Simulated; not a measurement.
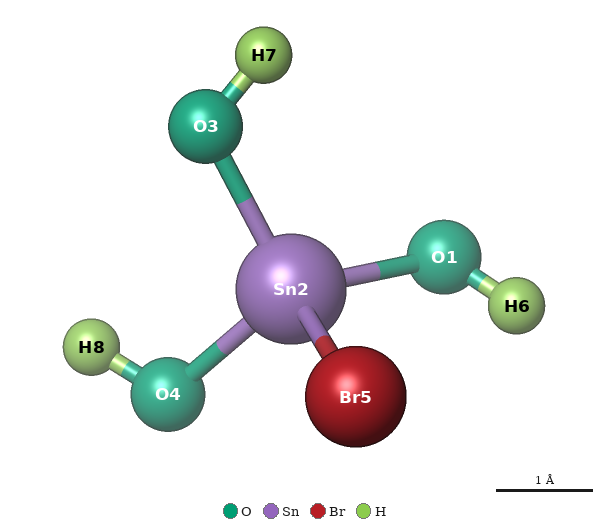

Orthographic view. Depth is shown by fading: the farther an atom, the more it takes the colour of the background. Computed geometry: PBE0-D4/def2-TZVP optimisation.

Write a Z-matrix (Å, degrees) in the order of the atom numbers, with these reference atoms: 2 to 1; 3 to 2, 1; 4 to 2, 3, 1; 5 to 2, 4, 3; 6 to 1, 2, 4; 7 to 3, 2, 4; 8 to 4, 2, 3.

```
O  
Sn   1   1.942
O    2   1.941   1   107.8
O    2   1.935   3   105.1   1  -120.3
Br   2   2.452   4   109.3   3   122.9
H    1   0.961   2   112.8   4  -105.5
H    3   0.962   2   112.9   4  -149.1
H    4   0.962   2   111.3   3     3.7
```

Run time: a run of the PBE0-D4/def2-TZVP relaxation behind this (8 atoms in its input) took 2.4 min on 4 threads of AMD EPYC. The host was shared with other jobs. The program was a development build.
